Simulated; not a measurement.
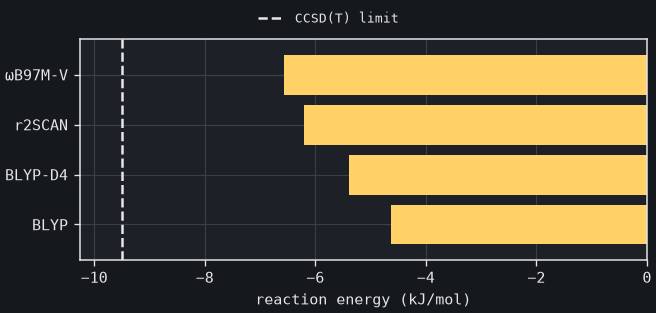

Electronic reaction energy of C₂H₇AlS (C[CH2][AlH][SH]) + H₂Se ([SeH2]) → C₂H₇AlSe (C[CH2][AlH][SeH]) + H₂S (S) (SMILES in brackets) at several levels (functionals in def2-TZVPP unless a basis is named), isolated molecules at PBE0-D4 triple-zeta geometries, minima by their frequencies, no zero-point or thermal terms. The line is frozen-core CCSD(T) at the basis limit (MP2 extrapolated from triple and quadruple zeta, plus CCSD(T) less MP2 in a smaller set). No dispersion term is added to r2SCAN and BLYP.

**Which level comes closest to the line (CCSD(T) limit), and which misses most?**

Closest ωB97M-V (−6.6 kJ/mol), against −9.5 kJ/mol; farthest BLYP (−4.6 kJ/mol).

**What do zero-point energy and temperature add?**

Zero-point change 1.1 kJ/mol; at 298.15 K and 1 bar the CCSD(T) limit plus thermal terms gives an enthalpy of reaction of −7.9 and a free energy of −7.8 kJ/mol (harmonic PBE0-D4 modes, ideal gas).

Caveats: no scalar relativity up to krypton; outer-core shells are correlated without core-valence functions, which makes the correlated values less sure; one conformer of each flexible molecule.
